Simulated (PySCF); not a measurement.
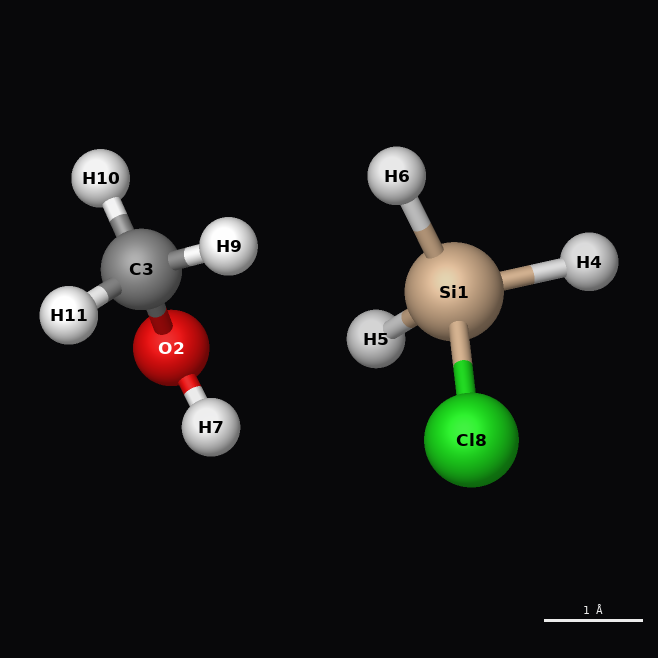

The computed structure is the end point of a PBE0-D4/def2-TZVP optimisation. No frequency run is at hand to confirm it as a minimum.

> How are the neighbours of atom 2 arranged?

O2 has 2 neighbours (C3 at 1.41, H7 at 0.96 Å); the arrangement is bent.

> What is the geometry at Si1?

Si1 has 4 neighbours (H4 at 1.48, H5 at 1.48, H6 at 1.48, Cl8 at 2.07 Å); the arrangement is tetrahedral.

> Describe the coordination of atom 3.

C3 has 4 neighbours (O2 at 1.41, H9 at 1.10, H10 at 1.09, H11 at 1.10 Å); the arrangement is tetrahedral.

Cost: a run of the PBE0-D4/def2-TZVP calculation behind this (11 atoms in its input) took 17 min of wall time on 4 threads of Arm Neoverse V1. The host was shared with other jobs, which can slow a run.
